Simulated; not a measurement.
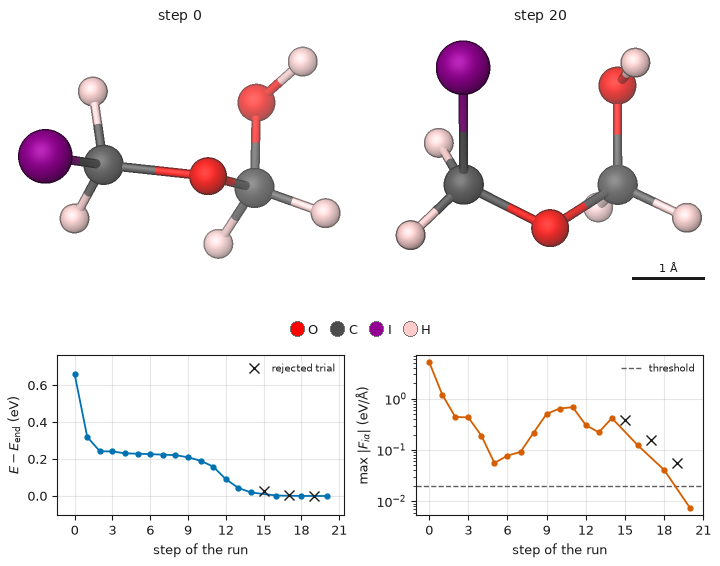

First and last geometry of a relaxation of C₂H₅IO₂, with the history of the run. A ball-and-stick model, seen at a tilt.

The run was meant to prepare an end point of a later path (hydrogen shift) calculation, from a guessed geometry; whether the relaxed structure still is that end point isn't judged here.

These are results of RKS BLYP-D4/def2-SVP, not measurements. Settings: no spin polarisation; force threshold 0.02 eV/Å; at most 50 steps.

Q: Read the history and describe the run.

A: It converged. Over 17 accepted moves (20 points after the start) the energy falls by 0.660 eV. Largest force component: 5.2 eV/Å at the start, 0.0073 eV/Å at the end. The line search rejected the trial steps at points 15, 17, 19 of the run, counted from 0. The largest move after the best rigid fit is that of the I atom, 1.54 Å. By element the largest moves are I 1.54 Å, H 1.03 Å, O 0.92 Å, C 0.31 Å. Near-neighbour distances that change, for instance: C–I 2.130 → 2.332 Å, C–O 1.488 → 1.361 Å, C–H 1.024 → 1.101 Å, C–H 1.160 → 1.105 Å. Bond angles that change, for instance: I–C–H 113.5° → 100.8°, O–C–I 103.8° → 112.9°, O–C–H 106.9° → 115.9°. Among other motions, groups turn about C–O by about 100°, C–O by about 30°. Cost: 48 s on 2 threads of Arm Neoverse V1, with other jobs on the host, peak memory 0.15 GiB.

```tsv
step	E − E(0), eV	largest force component, eV/Å	note
0	0.0000	5.2429	
1	-0.3402	1.2137	
2	-0.4177	0.4434	
3	-0.4185	0.4341	
4	-0.4289	0.1909	
5	-0.4307	0.0559	
6	-0.4332	0.0778	
7	-0.4359	0.0920	
8	-0.4385	0.2185	
9	-0.4502	0.5095	
10	-0.4691	0.6471	
11	-0.5006	0.6879	
12	-0.5685	0.3078	
13	-0.6166	0.2219	
14	-0.6408	0.4209	
15	-0.6339	0.3877	rejected
16	-0.6575	0.1229	
17	-0.6539	0.1578	rejected
18	-0.6597	0.0410	
19	-0.6597	0.0554	rejected
20	-0.6600	0.0073
```
